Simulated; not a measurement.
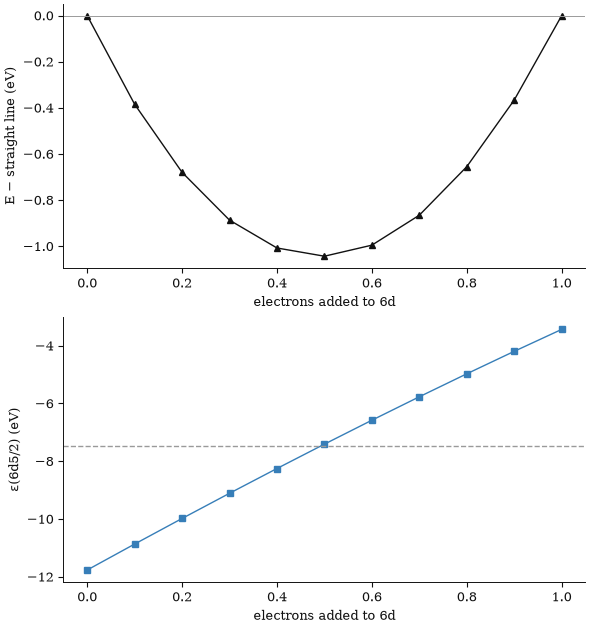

Level of theory: Dirac Kohn-Sham, PBE, spin-unpolarised, spherical densities, finite nucleus. Computed with the in-house radial solver. The occupation of the 6d shell is varied from Bh⁺ ([Rn] 5f14 6d4 7s2 (6d3/2: 4)) to Bh ([Rn] 5f14 6d5 7s2 (6d3/2: 4, 6d5/2: 1)), with spherical fractional occupations. The plot shows the total energy less the straight line between the end points, and the eigenvalue of 6d5/2 (the dashed line is minus the energy to take the whole electron out).

### Describe the curve.

The curve is convex (below the straight line), with the largest deviation among the points computed, −1.04 eV, at 0.5. The end points differ by 7.47 eV, the energy to take the electron out. The eigenvalue, which is the slope of the energy (Janak's theorem), moves from −11.8 eV at 0 to −3.44 eV at 1; for a straight line it would stay constant, and a parabola would sag by an eighth of this change, scaled to a whole electron, 1.04 eV. Convexity is the mark of the delocalisation error, which puts fractional charges too low; for p, d and f shells the spherical spreading of the fraction adds to it.

Run times: 11 timed runs behind this needed 0.23 to 0.24 s of wall time each (median 0.24 s), on one thread (processor not recorded).
